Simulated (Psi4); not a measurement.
# UBHLYP/def2-SVPD run of GaHClO (SMILES [O][GaH][Cl])

Aim: the vertical electron affinity of GaHClO at UBHLYP/def2-SVPD, from 2 runs. 

Program for the calculation: Psi4 1.11.

1 further run of the same task is left out (set aside as unsound or not needed).

## 1. The structure to begin with

GaHClO: 4 atoms, total charge 0, spin state doublet. As SMILES, `[O][GaH][Cl]`. The shape is that of a PBE0-D4/def2-TZVP optimisation.

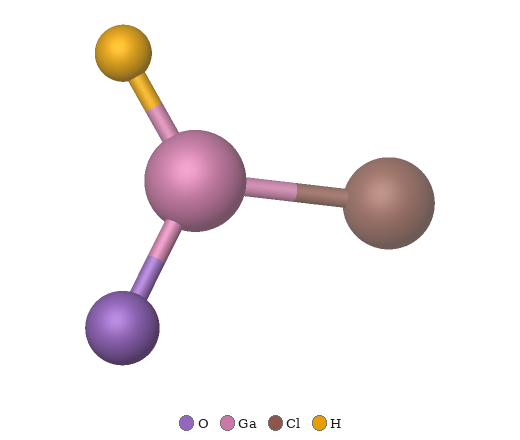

The structure, seen from a chosen angle (oxygen purple, gallium pink, chlorine brown, hydrogen amber).

## 2. A single-point energy at UBHLYP/def2-SVPD

The input, calc.in:

```
memory 2200 mb

molecule system {
  0 2
  O     -1.739800    -0.117700    -0.212200
  Ga     0.030900     0.144300    -0.061200
  Cl     1.050700    -1.557300     0.708800
  H      0.713700     1.470500    -0.455700
  symmetry c1
  no_reorient
  no_com
}

set {
  basis def2-SVPD
  reference uks
  puream true
  e_convergence 1e-09
  d_convergence 1e-08
  scf_type pk
  dft_radial_points 99
  dft_spherical_points 590
  maxiter 100
}

e, wfn = energy('bhhlyp', return_wfn=True)
oeprop(wfn, 'LOWDIN_CHARGES', 'WIBERG_LOWDIN_INDICES', 'MULLIKEN_CHARGES')
print_variables()
```

On the command line:

```bash
$ psi4 -n 1 calc.in calc.out
```

calc.out:

```text
[...]
  Running in c1 symmetry.
[...]
  Nuclear repulsion =  240.936454910321658
[...]
  Multiplicity = 2
[...]
  Nalpha       = 29
  Nbeta        = 28
[...]
    Number of basis functions: 96
[...]
   @UKS iter   1: -2458.35703931534317   -1.99741e+00   2.66433e-02 ADIIS/DIIS
[...]
   @UKS iter  20: -2460.37634924228132   -4.09273e-12   8.60642e-09 DIIS
[...]
   @S^2 Observed:                7.552079948E-01
[...]
    Orbital Energies [Eh]
    ---------------------
    Alpha Occupied:
       1A   -374.983743     2A   -102.780885     3A    -46.824577
       4A    -41.430023     5A    -41.426895     6A    -41.425867
       7A    -19.754792     8A     -9.893101     9A     -7.549015
      10A     -7.544830    11A     -7.544265    12A     -5.905730
      13A     -4.123219    14A     -4.117489    15A     -4.114580
      16A     -1.126536    17A     -1.051007    18A     -1.043845
      19A     -1.040996    20A     -1.040583    21A     -1.017692
      22A     -0.924811    23A     -0.549155    24A     -0.516697
      25A     -0.455208    26A     -0.439125    27A     -0.426569
      28A     -0.400889    29A     -0.390480
    Alpha Virtual:
[...]
  @UKS Final Energy: -2460.37634924228132
   => Energetics <=
    Nuclear Repulsion Energy =            240.9364549103216575
    One-Electron Energy =               -3902.8974419843457326
    Two-Electron Energy =                1259.0103463930831822
    DFT Exchange-Correlation Energy =     -57.4257085613401159
    Empirical Dispersion Energy =           0.0000000000000000
    VV10 Nonlocal Energy =                  0.0000000000000000
    Total Energy =                      -2460.3763492422813215
[...]
 Multipole Moments:
 ------------------------------------------------------------------------------------
     Multipole            Electronic (a.u.)      Nuclear  (a.u.)        Total (a.u.)
 ------------------------------------------------------------------------------------
 L = 1.  Multiply by 2.5417464519 to convert [e a0] to [Debye]
 Dipole X            :        -10.1266235           10.6110012            0.4843777
 Dipole Y            :         41.2819884          -40.5760104            0.7059780
 Dipole Z            :        -15.3082897           15.1161083           -0.1921814
 Magnitude           :                                                    0.8774739
[...]
  Mulliken Charges: (a.u.)
   Center  Symbol    Alpha    Beta     Spin     Total
       1     O     4.80901  3.78056  1.02845 -0.58957
       2    GA    14.88778 14.93685 -0.04907  1.17536
       3    CL     8.78907  8.77659  0.01248 -0.56566
       4     H     0.51414  0.50600  0.00813 -0.02014
   Total alpha = 29.00000, Total beta = 28.00000, Total charge = -0.00000
  Lowdin Charges: (a.u.)
   Center  Symbol    Alpha    Beta     Spin     Total
       1     O     4.69771  3.72069  0.97702 -0.41840
       2    GA    15.23070 15.22399  0.00672  0.54531
[...]
```

Run time: 21 s. Hardware: 1 thread of Intel Xeon at 2.60GHz (Ice Lake), shared host; peak memory 0.9 GiB.

## 3. The singlet anion: energy and gradient at BHLYP/def2-SVPD

The input, calc.py:

```python
import psi4

psi4.set_memory(2200000000)
psi4.set_num_threads(1)
psi4.core.set_output_file('output.dat', False)

molecule = psi4.geometry("""
-1 1
O     -1.739800    -0.117700    -0.212200
Ga     0.030900     0.144300    -0.061200
Cl     1.050700    -1.557300     0.708800
H      0.713700     1.470500    -0.455700
units angstrom
symmetry c1
""")

options = {'reference': 'rks', 'puream': True, 'e_convergence': 1e-09, 'd_convergence': 1e-08, 'scf_type': 'pk', 'dft_radial_points': 99, 'dft_spherical_points': 590}
psi4.set_options(options)

e, wfn = psi4.gradient("bhhlyp/def2-SVPD", molecule=molecule, return_wfn=True)
psi4.oeprop(wfn, "WIBERG_LOWDIN_INDICES", "QUADRUPOLE", "MAYER_INDICES")
print('gradient / Eh bohr^-1')
print(e.np.round(6))
print(f'energy = {wfn.energy():.10f} Eh')
```

On the command line:

```bash
$ python calc.py
```

output.dat, cut to the lines that bear on the results:

```text
[...]
  Running in c1 symmetry.
[...]
  Nuclear repulsion =  240.936454910321658
[...]
  Multiplicity = 1
[...]
  Nalpha       = 29
  Nbeta        = 29
[...]
    Number of basis functions: 96
[...]
   @RKS iter   1: -2458.65273306460813   -2.29310e+00   2.63898e-02 DIIS/ADIIS
[...]
   @RKS iter  14: -2460.45768259694660   -5.45697e-12   9.22465e-09 DIIS
[...]
  @RKS Final Energy: -2460.45768259694660
   => Energetics <=
    Nuclear Repulsion Energy =            240.9364549103216575
    One-Electron Energy =               -3916.6271303767825884
    Two-Electron Energy =                1272.7938602066583371
    DFT Exchange-Correlation Energy =     -57.5608673371437476
    Empirical Dispersion Energy =           0.0000000000000000
    VV10 Nonlocal Energy =                  0.0000000000000000
    Total Energy =                      -2460.4576825969465972
[...]
  -Total Gradient:
     Atom            X                  Y                   Z
    ------   -----------------  -----------------  -----------------
       1       -0.048854655607    -0.009897235292    -0.003195432112
       2        0.088406361959    -0.010359437671     0.016206695724
       3       -0.026070185341     0.023347009948    -0.012258842566
       4       -0.013507777483    -0.003087731458    -0.000757122338
[...]
 Multipole Moments:
 ------------------------------------------------------------------------------------
     Multipole            Electronic (a.u.)      Nuclear  (a.u.)        Total (a.u.)
 ------------------------------------------------------------------------------------
 L = 1.  Multiply by 2.5417464519 to convert [e a0] to [Debye]
 Dipole X            :          2.0372647            0.1307370            2.1680017
 Dipole Y            :          0.8215830           -0.5616012            0.2599818
 Dipole Z            :         -0.0167322            0.2243643            0.2076321
 Magnitude           :                                                    2.1933839
 L = 2.  Multiply by 1.3450342976 to convert [e a0^2] to [Debye ang]
 Quadrupole XX       :       -195.9582686          153.4437811          -42.5144875
 Quadrupole XY       :         84.1574050          -81.6901539            2.4672511
[...]
```

Standard output:

```text
gradient / Eh bohr^-1
[[-0.048855 -0.009897 -0.003195]
 [ 0.088406 -0.010359  0.016207]
 [-0.02607   0.023347 -0.012259]
 [-0.013508 -0.003088 -0.000757]]
energy = -2460.4576825969 Eh
```

Wall time 16 s (1 thread of Intel Xeon at 2.60GHz (Ice Lake), shared host); peak memory 0.9 GiB.

## 4. What came out

Level: UBHLYP/def2-SVPD.

| quantity | value |
| --- | --- |
| doublet GaHClO: total energy | -2460.37635 Eh |
| doublet GaHClO: dipole moment | 2.23 D |
| doublet GaHClO: HOMO energy (highest over α and β) | -10.51 eV |
| doublet GaHClO: LUMO energy (lowest over α and β) | -2.70 eV |
| doublet GaHClO: ⟨S²⟩ | 0.755 |
| singlet anion: total energy | -2460.45768 Eh |
| singlet anion: HOMO energy | -2.27 eV |
| singlet anion: LUMO energy | 4.13 eV |
| singlet anion: HOMO–LUMO gap (to an unbound level, set by the basis) | 6.40 eV |
| singlet anion: largest force on an atom | 4.652 eV/Å |
| vertical electron affinity (to the singlet anion) | 2.213 eV |

At fixed nuclei the extra electron is bound by 2.21 eV (51 kcal/mol). Mulliken charges (doublet GaHClO) run from -0.59 on O1 to +1.18 on Ga2; in a basis this large or diffuse they mean little.
